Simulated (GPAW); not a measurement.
**Work function of VGe2As4 monolayer at several levels**

Aim: the work function of both faces of VGe2As4 monolayer, and its spread over functionals and bases.

Method: GPAW, PAW setups; layer in a repeated cell with vacuum, relaxation of atoms and in-plane cell, in the first sound run; inputs show where later runs differ, in GPAW 26.7.0.

**1. The structure**

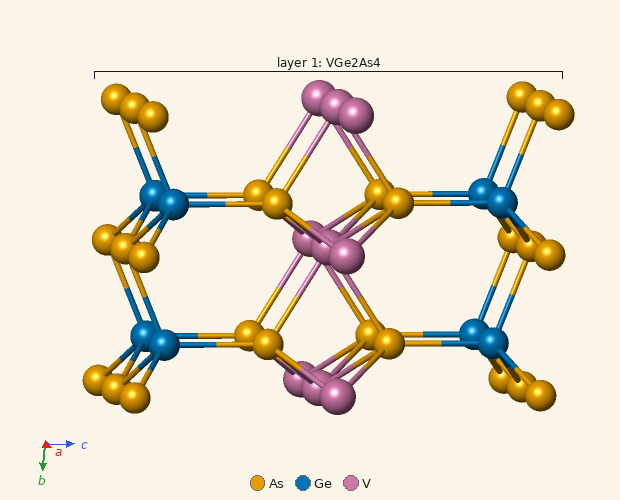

Start, viewed from the side, with the c axis across the page; arsenic orange, germanium blue, vanadium pink. 2×2×1 cells are drawn. Bonds to atoms that aren't drawn are left out. Some periodic images of atoms are drawn too.

The cell holds 7 atoms: 4 As, 2 Ge and 1 V. Its edges and angles: a = 3.730 Å, b = 3.730 Å, c = 27.086 Å, α = 90.0°, β = 90.0°, γ = 120.0°. Vacuum lies along c.

**2. Relaxing the atoms**

The atoms are relaxed first, since the surface dipole, and with it the work function, follows the positions of the outer layers.

The input, run.py:

```python
import json
import numpy as np
from ase import Atoms
from ase.filters import FrechetCellFilter
from ase.optimize import BFGS
from gpaw import GPAW, PW

slab = Atoms(
    ['As', 'Ge', 'As', 'V', 'As', 'Ge', 'As'],
    positions=[
        [0.00000, 0.00000, 9.00000],
        [-0.00000, 2.15352, 9.86300],
        [-0.00000, 2.15352, 12.18300],
        [0.00000, 0.00000, 13.54299],
        [-0.00000, 2.15352, 14.90298],
        [-0.00000, 2.15352, 17.22298],
        [0.00000, 0.00000, 18.08598]],
    cell=[[3.73, 0.0, 0.0], [-1.865, 3.23027, 0.0], [0.0, 0.0, 27.086]],
    pbc=[True, True, True],
    magmoms=[0.0, 0.0, 0.0, 1.0, 0.0, 0.0, 0.0])

slab.calc = GPAW(mode=PW(600), xc='PBE', kpts={'size': (9, 9, 1), 'gamma': True},
                 occupations={'name': 'fermi-dirac', 'width': 0.05}, nbands='200%',
                 convergence={'density': 1e-05}, maxiter=200,
                 symmetry={'tolerance': 1e-3}, txt='slab.txt')
result = {}
# The in-plane cell is free; stress needs a cell that repeats along all three vectors
path = []
opt = BFGS(FrechetCellFilter(slab, mask=[1, 1, 0, 0, 0, 1]), maxstep=0.2)
opt.attach(lambda: path.append((slab.get_potential_energy(), slab.positions.tolist(), slab.get_forces().tolist())))
result['relaxed'] = bool(opt.run(fmax=0.02, steps=45))
result['path'] = path
result['cell'] = slab.cell.tolist()
print('in-plane lattice', slab.cell.cellpar().round(4)[[0, 1, 5]])
energy = slab.get_potential_energy()
fermi = slab.calc.get_fermi_level()
v = slab.calc.get_electrostatic_potential().mean((0, 1)) - fermi
n = slab.calc.get_pseudo_density().mean((0, 1))
L = slab.cell[2, 2]
z = np.arange(len(v)) * L / len(v)
low, high = slab.positions[:, 2].min(), slab.positions[:, 2].max()
below, above = np.interp([low - 6.8, high + 6.8], z, v)
slopes = [np.interp(x, z, np.gradient(v, z)) for x in (low - 6.8, high + 6.8)]
eps = np.array([[slab.calc.get_eigenvalues(k, s) for k in range(len(slab.calc.get_ibz_k_points()))]
                for s in range(slab.calc.get_number_of_spins())]) - fermi
top, bottom = eps[eps < 0].max(), eps[eps > 0].min()
dipole = slab.get_dipole_moment()[2]
print(f'energy {energy:.4f} eV, Fermi level {fermi:.4f} eV, dipole {dipole:.5f} e A')
print(f'potential 6.8 A off the faces, from the Fermi level: lower {below:.4f} eV, upper {above:.4f} eV')
print(f'slope of the potential there: lower {slopes[0]:.5f}, upper {slopes[1]:.5f} eV/A')
print(f'nearest levels on the mesh: {top:.4f} and {bottom:.4f} eV')
print('magnetic moment', round(slab.get_magnetic_moment(), 3))
result.update(energy=energy, fermi=fermi, dipole=dipole, below=below, above=above, slopes=slopes, edges=[top, bottom],
              z=z.tolist(), v=v.tolist(), n=n.tolist(), positions=slab.positions.tolist(),
              forces=slab.get_forces(apply_constraint=False).tolist(), moments=slab.get_magnetic_moments().tolist())
json.dump(result, open('result.json', 'w'))
```

Started as:

```
$ OMP_NUM_THREADS=1 OPENBLAS_NUM_THREADS=1 python run.py
```

The log of the run:

```text
Step          Energy          fmax
BFGS:    0      -35.457137        3.028928
BFGS:    1      -35.773862        2.487925
BFGS:    2      -36.274587        1.324084
BFGS:    3      -36.318820        1.037952
BFGS:    4      -36.509855        0.743485
BFGS:    5      -36.588388        0.743351
BFGS:    6      -36.633528        0.527981
BFGS:    7      -36.649244        0.298832
BFGS:    8      -36.660151        0.275379
BFGS:    9      -36.665203        0.256271
BFGS:   10      -36.669176        0.219806
BFGS:   11      -36.676204        0.229316
BFGS:   12      -36.683141        0.157518
BFGS:   13      -36.686224        0.048917
BFGS:   14      -36.686726        0.006470
in-plane lattice [  3.7176   3.7176 120.    ]
energy -36.6828 eV, Fermi level 0.0675 eV, dipole 0.00113 e A
potential 6.8 A off the faces, from the Fermi level: lower 4.9833 eV, upper 4.9841 eV
slope of the potential there: lower -0.00036, upper -0.00014 eV/A
nearest levels on the mesh: -0.0203 and 0.0305 eV
magnetic moment 0.955
```

The job ended after 1.6 h (1 thread of Arm Neoverse V1, shared host; peak memory 1.3 GiB).

This step gave:

- dipole along the normal: 0.001129 e·Å
- levels nearest the Fermi level on the mesh: -0.02029, 0.03053 eV from the Fermi level
- site moments: 8.37e-4, 0.006547, -0.05118, 0.9059, -0.05118, 0.006547, 8.37e-4 μB
- sum of the site moments: 0.8183 μB

The electrostatic potential energy of an electron (without an applied field's), less the Fermi level, planar mean oscillates, so the rows of the table below give means over windows of 1.78 Å about each position, cut where the curve ends. Its maxima inside the range that stand out by 2 % of the span (Å: eV): 9.1: -8.61, 10.9: 2.36, 12.8: -4.97, 14.2: -4.83, 16.2: 2.36, 17.9: -8.61. Its minima: 8.5: -13.5, 9.6: -13.0, 12.2: -12.1, 13.5: -10.4, 14.9: -12.1, 17.4: -13.0, 18.5: -13.5.

Table of electrostatic potential energy of an electron (without an applied field's), less the Fermi level, planar mean by z; means over each step:

```
z (Å)  electrostatic potential energy of an electron (without an applied field's), less the Fermi level, planar mean (eV)
 0.89                                                                                                                4.98
 2.67                                                                                                                4.98
 4.45                                                                                                                4.98
 6.23                                                                                                                4.80
 8.01                                                                                                               -4.74
 9.79                                                                                                               -7.28
11.57                                                                                                               -3.95
13.35                                                                                                               -7.29
15.13                                                                                                               -5.78
16.91                                                                                                               -4.85
18.69                                                                                                               -7.43
20.47                                                                                                                4.45
22.25                                                                                                                4.98
24.03                                                                                                                4.98
25.81                                                                                                                4.98
```

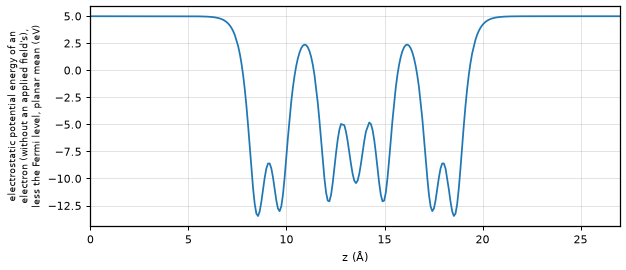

Electrostatic potential energy of an electron (without an applied field's), less the Fermi level, planar mean, plotted against z.

The pseudo valence density, planar mean oscillates, so the rows of the table below give means over windows of 2.5 Å about each position, cut where the curve ends. Its maxima inside the range that stand out by 2 % of the span (Å: e/Å³): 8.1: 0.244, 9.1: 0.411, 10.2: 0.219, 11.7: 0.239, 13.5: 1.28, 15.4: 0.239, 16.9: 0.219, 17.9: 0.411, 19.0: 0.244. Its minima: 8.5: 0.168, 9.6: 0.0656, 10.8: 0.111, 12.0: 0.172, 15.1: 0.172, 16.3: 0.111, 17.4: 0.0656, 18.6: 0.168.

The pseudo valence density, planar mean by z; means over each step:

```
z (Å)  pseudo valence density, planar mean (e/Å³)
  2.5                                           0
  5.0                                      4.9e-4
  7.5                                       0.115
 10.0                                       0.201
 12.5                                       0.463
 15.0                                       0.294
 17.5                                       0.216
 20.0                                      0.0800
 22.5                                      1.6e-4
 25.0                                           0
```

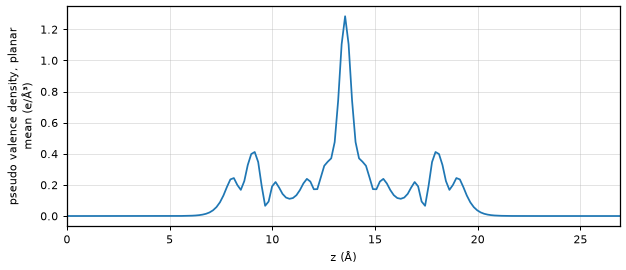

Pseudo valence density, planar mean against z.

Site moment by atom:

```
atom  site moment (μB)
 As1             0.001
 Ge2             0.007
 As3            -0.051
  V4             0.906
 As5            -0.051
 Ge6             0.007
 As7             0.001
```

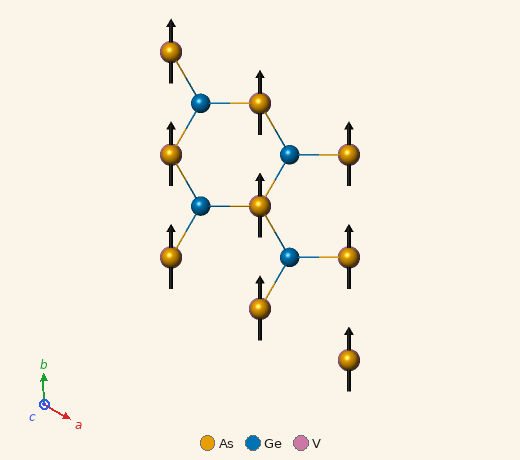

Site moment as arrows, the longest 0.906 μB. Up and down stand for the sign. Arrows give size and sign along the axis of quantisation, drawn up and down the page. Bonds to atoms that aren't drawn are left out. 2×2×1 cells are drawn. Some periodic images of atoms are drawn too.

The relaxation lowered the energy of the cell by 1.23 eV (energies extrapolated to zero smearing; the optimiser's log prints free energies). The largest force left on a free atom is 0.0053 eV/Å.

**3. The slab's potential**

The work function is the vacuum plateau of the electrostatic potential less the Fermi level; a dipole layer lets the two faces have plateaus of their own.

This step: GPAW, PAW setups; slab in vacuum (GPAW 26.7.0).

The cell differs from the one that the last finished run ended in (c 27.086 → 28.096 Å).

The input, run.py:

```python
import json
import numpy as np
from ase import Atoms
from gpaw import GPAW, PW

slab = Atoms(
    ['As', 'Ge', 'As', 'V', 'As', 'Ge', 'As'],
    positions=[
        [-0.00000, 0.00000, 9.00000],
        [-0.00000, 2.14635, 10.17610],
        [-0.00000, 2.14635, 12.64435],
        [0.00000, -0.00000, 14.04805],
        [-0.00000, 2.14635, 15.45175],
        [-0.00000, 2.14635, 17.91999],
        [0.00000, -0.00000, 19.09609]],
    cell=[[3.71759, -0.0, 0.0], [-1.85879, 3.21952, 0.0], [0.0, 0.0, 28.0961]],
    pbc=[True, True, False],
    magmoms=[0.0, 0.0, 0.0, 1.0, 0.0, 0.0, 0.0])

slab.calc = GPAW(mode=PW(400), xc='PBE', kpts={'size': (9, 9, 1), 'gamma': True},
                 occupations={'name': 'fermi-dirac', 'width': 0.05}, nbands='200%',
                 convergence={'density': 1e-05}, maxiter=200,
                 poissonsolver={'dipolelayer': 'xy'},
                 symmetry={'tolerance': 1e-3}, txt='slab.txt')
result = {}
energy = slab.get_potential_energy()
fermi = slab.calc.get_fermi_level()
v = slab.calc.get_electrostatic_potential().mean((0, 1)) - fermi
n = slab.calc.get_pseudo_density().mean((0, 1))
L = slab.cell[2, 2]
z = np.arange(len(v)) * L / len(v)
low, high = slab.positions[:, 2].min(), slab.positions[:, 2].max()
below, above = np.interp([low - 6.8, high + 6.8], z, v)
slopes = [np.interp(x, z, np.gradient(v, z)) for x in (low - 6.8, high + 6.8)]
eps = np.array([[slab.calc.get_eigenvalues(k, s) for k in range(len(slab.calc.get_ibz_k_points()))]
                for s in range(slab.calc.get_number_of_spins())]) - fermi
top, bottom = eps[eps < 0].max(), eps[eps > 0].min()
dipole = slab.get_dipole_moment()[2]
print(f'energy {energy:.4f} eV, Fermi level {fermi:.4f} eV, dipole {dipole:.5f} e A')
print(f'potential 6.8 A off the faces, from the Fermi level: lower {below:.4f} eV, upper {above:.4f} eV')
print(f'slope of the potential there: lower {slopes[0]:.5f}, upper {slopes[1]:.5f} eV/A')
print(f'nearest levels on the mesh: {top:.4f} and {bottom:.4f} eV')
print('magnetic moment', round(slab.get_magnetic_moment(), 3))
result.update(energy=energy, fermi=fermi, dipole=dipole, below=below, above=above, slopes=slopes, edges=[top, bottom],
              z=z.tolist(), v=v.tolist(), n=n.tolist(), positions=slab.positions.tolist(),
              forces=slab.get_forces(apply_constraint=False).tolist(), moments=slab.get_magnetic_moments().tolist())
json.dump(result, open('result.json', 'w'))
```

The log of the run:

```text
energy -36.6564 eV, Fermi level -0.1137 eV, dipole 0.00152 e A
potential 6.8 A off the faces, from the Fermi level: lower 4.9827 eV, upper 4.9846 eV
slope of the potential there: lower -0.00016, upper 0.00016 eV/A
nearest levels on the mesh: -0.0194 and 0.0298 eV
magnetic moment 0.954
```

Run time: 3.5 min. Hardware: 1 thread; peak memory 0.37 GiB.

Numbers from this step:

```
dipole along the normal                    : 0.001521 e·Å
levels nearest the Fermi level on the mesh : -0.01940, 0.02976 eV from the Fermi level
upper work function                        : 4.985 eV
lower work function                        : 4.983 eV
site moments                               : 8.38e-4, 0.006543, -0.05108, 0.9042, -0.05108, 0.006543, 8.38e-4 μB
sum of the site moments                    : 0.8168 μB
```

The electrostatic potential energy of an electron (without an applied field's), less the Fermi level, planar mean oscillates, so the rows of the table below give means over windows of 1.87 Å about each position, cut where the curve ends. Its maxima inside the range that stand out by 2 % of the span (Å: eV): 9.6: -8.59, 11.4: 2.36, 13.3: -4.87, 14.8: -4.87, 16.6: 2.36, 18.5: -8.59. Its minima: 9.1: -13.5, 10.1: -12.9, 12.7: -12.1, 14.0: -10.4, 15.4: -12.1, 18.0: -12.9, 19.0: -13.5.

Table of electrostatic potential energy of an electron (without an applied field's), less the Fermi level, planar mean by z; means over each step:

```
z (Å)  electrostatic potential energy of an electron (without an applied field's), less the Fermi level, planar mean (eV)
 0.94                                                                                                                4.98
 2.81                                                                                                                4.98
 4.68                                                                                                                4.98
 6.54                                                                                                                4.87
 8.42                                                                                                               -3.88
10.29                                                                                                               -7.19
12.16                                                                                                               -4.31
14.03                                                                                                               -7.03
15.90                                                                                                               -4.52
17.77                                                                                                               -6.89
19.64                                                                                                               -4.23
21.50                                                                                                                4.85
23.38                                                                                                                4.98
25.25                                                                                                                4.98
27.11                                                                                                                4.98
```

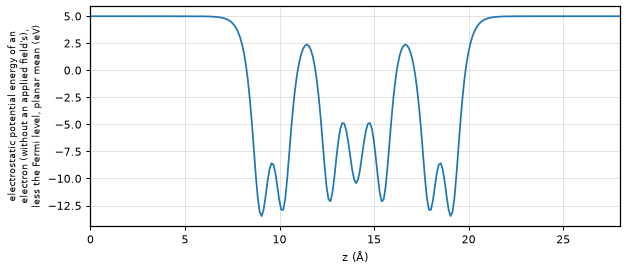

Electrostatic potential energy of an electron (without an applied field's), less the Fermi level, planar mean against z.

The pseudo valence density, planar mean oscillates, so the rows of the table below give means over windows of 1.04 Å about each position, cut where the curve ends. Its maxima inside the range that stand out by 2 % of the span (Å: e/Å³): 8.5: 0.246, 9.6: 0.413, 10.6: 0.220, 12.3: 0.236, 14.2: 1.21, 15.8: 0.236, 17.5: 0.220, 18.5: 0.413, 19.6: 0.246. Its minima: 8.9: 0.168, 10.2: 0.0571, 11.4: 0.112, 12.7: 0.173, 15.4: 0.173, 16.6: 0.112, 17.9: 0.0571, 19.1: 0.168.

Table of pseudo valence density, planar mean by z; means over each step:

```
z (Å)  pseudo valence density, planar mean (e/Å³)
 4.68                                      1.5e-5
 5.72                                      2.6e-4
 6.76                                     0.00483
 7.80                                      0.0766
 8.84                                       0.228
 9.88                                       0.257
10.92                                       0.157
11.96                                       0.181
13.00                                       0.292
14.04                                       0.895
15.08                                       0.297
16.12                                       0.182
17.16                                       0.156
18.20                                       0.253
19.24                                       0.231
20.28                                      0.0795
21.32                                     0.00510
22.36                                      2.8e-4
23.40                                      1.6e-5
```

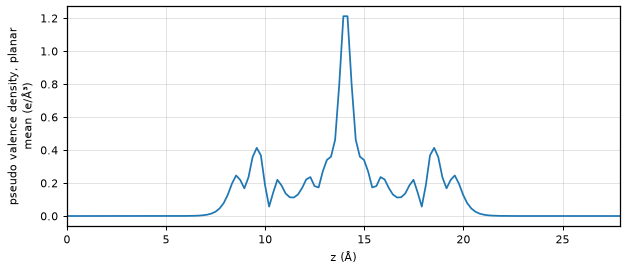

Pseudo valence density, planar mean against z.

The potential is flat to 1.6e-4 eV/Å where it is read, so the vacuum is wide enough.

(Part 1 of 3 ends here.)

[Logs are printed without paths, hosts, clocks, repeated set-up lines and the standing remarks that a program may print on its own settings, such as how far it seeks lower states.]

[Hosts, paths, dates, database ids (printed as entryN), source tags and the programs' standing remarks are cut or masked in the printed files.]
